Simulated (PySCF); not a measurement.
# Run report: C$_{3}$H$_{8}$FNSi, spin–spin coupling calculation

- system: C$_{3}$H$_{8}$FNSi
- method: BP86/3-21G indirect spin-spin coupling, non-relativistic, gas phase (PySCF 2.14.0)

The geometry comes from this level: GFN2-xTB. It belongs to a series of runs on one base structure; here: BP86/3-21G; aux def2-universal-jkfit. Figures and captions count atoms from 1; the log counts them from 0 in places.

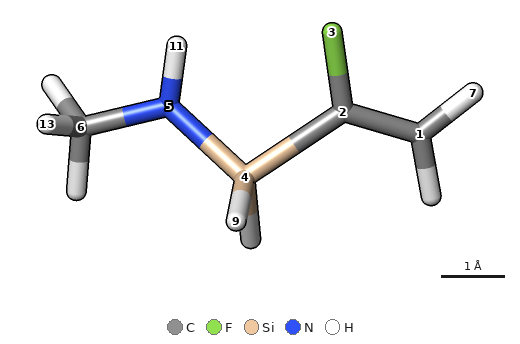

Fig. 1: The structure as given in the input (stick view, seen on its broad side; atoms are numbered from 1 in the order of the input).

## Input
```
{"job": {"kind": "j", "xc": "BP86", "basis": "3-21G", "scf": {"aux": "def2-universal-jkfit"}}, "charge": 0, "multiplicity": 1}
C      2.893967    -0.091365     0.053146
C      1.660311     0.354855    -0.089216
F      1.402163     1.182191    -1.143261
Si     0.170502     0.017989     1.031005
N     -1.148595    -0.014403    -0.057836
C     -2.517755    -0.235886     0.337592
H      3.688728     0.170323    -0.626189
H      3.132581    -0.744129     0.870764
H      0.138072     1.054140     2.080516
H      0.297109    -1.301698     1.653912
H     -1.082765     0.520832    -0.911704
H     -2.532806    -0.893128     1.203987
H     -3.030512     0.693591     0.607952
H     -3.071679    -0.713784    -0.472784
```

The first line tells a small driver script what to run in PySCF; the rest is the geometry in Å.

Hardware: 1 CPU thread, shared host.

Launch command:
```bash
OMP_NUM_THREADS=1 python <driver script> task.json out
```

## Log
```
final grid: 111128 points
cycle   1  E = -560.0976472577  dE =  2.077e-01  |g| = 6.140e-01  |ddm| = 3.510e+00
cycle   2  E = -559.9097122192  dE =  1.879e-01  |g| = 1.107e+00  |ddm| = 1.885e+00
cycle   3  E = -560.1743287413  dE = -2.646e-01  |g| = 1.390e-01  |ddm| = 1.381e+00
cycle   4  E = -560.1791824655  dE = -4.854e-03  |g| = 4.409e-02  |ddm| = 2.156e-01
cycle   5  E = -560.1794451528  dE = -2.627e-04  |g| = 3.042e-02  |ddm| = 7.505e-02
cycle   6  E = -560.1796741341  dE = -2.290e-04  |g| = 4.479e-03  |ddm| = 3.477e-02
cycle   7  E = -560.1796804066  dE = -6.273e-06  |g| = 1.211e-03  |ddm| = 6.630e-03
cycle   8  E = -560.1796807115  dE = -3.049e-07  |g| = 4.286e-04  |ddm| = 1.684e-03
cycle   9  E = -560.1796807540  dE = -4.250e-08  |g| = 1.106e-04  |ddm| = 5.700e-04
cycle  10  E = -560.1796807568  dE = -2.716e-09  |g| = 2.118e-05  |ddm| = 1.306e-04
cycle  11  E = -560.1796807569  dE = -1.248e-10  |g| = 6.417e-06  |ddm| = 3.657e-05
converged SCF energy = -560.1796807569

Indirect spin-spin couplings (Hz)
  i      j    bonds     total        FC       PSO       DSO        SD
  0 C    1 C    1     52.354    58.195    -6.079     0.238         -
  0 C    2 F    2      7.954    21.133   -21.150    -0.173     8.145
  0 C    3 Si   2     -6.706    -6.538    -0.143     0.019    -0.044
  0 C    4 N    3     -0.771    -0.770    -0.037     0.026     0.010
  0 C    5 C    4      0.260     0.289     0.035    -0.064         -
  0 C    6 H    1    111.667   110.205     0.662     0.800         -
  0 C    7 H    1    110.757   109.211     0.745     0.801         -
  0 C    8 H    3      1.697     1.865     0.020    -0.188         -
  0 C    9 H    3      0.196     0.282    -0.072    -0.014         -
  0 C   10 H    4     -0.227    -0.081     0.101    -0.247         -
  1 C    2 F    1   -287.835  -280.364    -9.474     1.137     0.866
  1 C    3 Si   1    -49.095   -48.769     0.786    -0.145    -0.966
  1 C    4 N    2     -1.191    -1.151    -0.015    -0.015    -0.010
  1 C    5 C    3      2.923     2.962     0.020    -0.059         -
  1 C    6 H    2     -7.044    -5.451    -1.237    -0.355         -
  1 C    7 H    2      6.181     7.661    -1.217    -0.263         -
  1 C    8 H    2      2.552     2.574    -0.018    -0.004         -
  1 C    9 H    2      2.213     2.329    -0.077    -0.038         -
  1 C   10 H    3      1.117     0.987    -0.077     0.208         -
  1 C   12 H    4     -0.202    -0.057     0.056    -0.201         -
  2 F    3 Si   2    -13.873   -15.267     3.936     0.013    -2.555
  2 F    4 N    3      1.222     0.953     0.383    -0.060    -0.054
  2 F    5 C    4     -0.310    -0.111    -0.044    -0.170     0.015
  2 F    6 H    3      8.685    15.157    -5.517    -0.069    -0.887
  2 F    7 H    3     20.302    26.571    -4.774    -2.125     0.630
  2 F    8 H    3     -1.470    -1.875     1.077    -0.605    -0.068
  2 F    9 H    3      6.185     7.157     0.520    -1.536     0.045
  2 F   10 H    4      1.094     0.250    -0.988     1.733     0.099
  2 F   12 H    5     -0.305     0.104     0.021    -0.449     0.018
  2 F   13 H    5     -0.396     0.003     0.125    -0.513    -0.011
  3 Si   4 N    1     12.143    13.951    -2.020     0.048     0.165
  3 Si   5 C    2     -0.827    -1.052     0.180     0.029     0.017
  3 Si   6 H    3     -6.349    -6.471    -0.120     0.285    -0.043
  3 Si   7 H    3     -2.359    -2.287    -0.045    -0.042     0.016
  3 Si   8 H    1   -112.378  -112.943     1.245    -0.386    -0.294
  3 Si   9 H    1   -119.434  -119.957     1.190    -0.394    -0.274
  3 Si  10 H    2     -2.095    -3.027     0.628     0.271     0.032
  3 Si  11 H    3     -2.545    -2.627     0.108    -0.053     0.028
  3 Si  12 H    3      0.409     0.303    -0.009     0.141    -0.026
  3 Si  13 H    3     -6.405    -6.535    -0.110     0.305    -0.065
  4 N    5 C    1     -6.417    -5.817    -0.146    -0.095    -0.360
  4 N    6 H    4     -0.550    -0.620    -0.046     0.106     0.010
  4 N    7 H    4     -0.169    -0.234    -0.034     0.095     0.003
  4 N    8 H    2     -1.210    -1.275    -0.073     0.127     0.011
  4 N    9 H    2     -4.037    -4.109    -0.013     0.074     0.012
  4 N   10 H    1    -54.885   -52.157    -2.202    -0.542     0.016
  4 N   11 H    2     -0.358    -0.185    -0.193     0.032    -0.011
  4 N   12 H    2      0.518     0.595    -0.163     0.066     0.020
  4 N   13 H    2     -0.351    -0.217    -0.189     0.055     0.001
  5 C    6 H    5      0.231     0.394     0.077    -0.241         -
  5 C    8 H    3     -0.218    -0.119     0.029    -0.129         -
  5 C    9 H    3      0.187     0.266     0.010    -0.089         -
  5 C   10 H    2     -0.863    -0.762     0.259    -0.360         -
  5 C   11 H    1     95.355    93.737     0.805     0.812         -
  5 C   12 H    1     96.363    94.775     0.810     0.778         -
  5 C   13 H    1     98.128    96.584     0.780     0.764         -
  6 H    7 H    2     -6.694    -5.062     1.613    -3.245         -
  6 H    8 H    4     -1.350    -0.493     0.343    -1.199         -
  6 H    9 H    4     -1.045    -0.241     0.373    -1.177         -
  6 H   10 H    5     -0.570     0.017     0.256    -0.843         -
  6 H   11 H    6     -0.607    -0.006     0.267    -0.868         -
  6 H   12 H    6     -0.669    -0.082     0.272    -0.858         -
  6 H   13 H    6     -0.420     0.095     0.244    -0.759         -
  7 H    8 H    4     -0.912    -0.579     0.006    -0.338         -
  7 H    9 H    4      0.773     0.100    -0.353     1.025         -
  7 H   10 H    5     -0.800    -0.004     0.322    -1.118         -
  7 H   11 H    6     -0.372    -0.010     0.092    -0.454         -
  7 H   12 H    6     -0.630    -0.055     0.235    -0.810         -
  7 H   13 H    6     -0.467     0.032     0.218    -0.717         -
  8 H    9 H    2     10.695    12.274     0.078    -1.657         -
  8 H   10 H    3     -2.386    -1.139     0.382    -1.630         -
  8 H   12 H    4      1.512     1.469    -0.075     0.118         -
  8 H   13 H    4     -0.791     0.218     0.482    -1.490         -
  9 H   10 H    3      2.677     4.739     0.597    -2.659         -
  9 H   11 H    4      0.640    -0.037    -0.390     1.066         -
  9 H   12 H    4     -0.285     0.551     0.340    -1.175         -
 10 H   11 H    3      8.203    10.373     1.291    -3.461         -
 10 H   12 H    3      0.295     0.811     0.310    -0.826         -
 10 H   13 H    3      2.310     2.562     0.181    -0.432         -
 11 H   12 H    2    -11.358   -10.172     1.061    -2.247         -
 11 H   13 H    2    -12.600   -11.305     1.061    -2.356         -
 12 H   13 H    2     -9.405    -8.135     1.126    -2.395         -
```

## Key numbers

| quantity | value |
| --- | --- |
| outcome | converged |
| total energy | −560.179681 hartree |
| HOMO | −4.87 eV |
| LUMO | −0.50 eV |
| dipole moment | 0.87 D |
| wall time | 10 s |
| peak memory | 0.39 GiB |

## Notes

Settings chosen away from the usual ones: BP86/3-21G; aux def2-universal-jkfit.

Hardware used: one thread of Arm Neoverse V1. The machine was shared with other jobs.
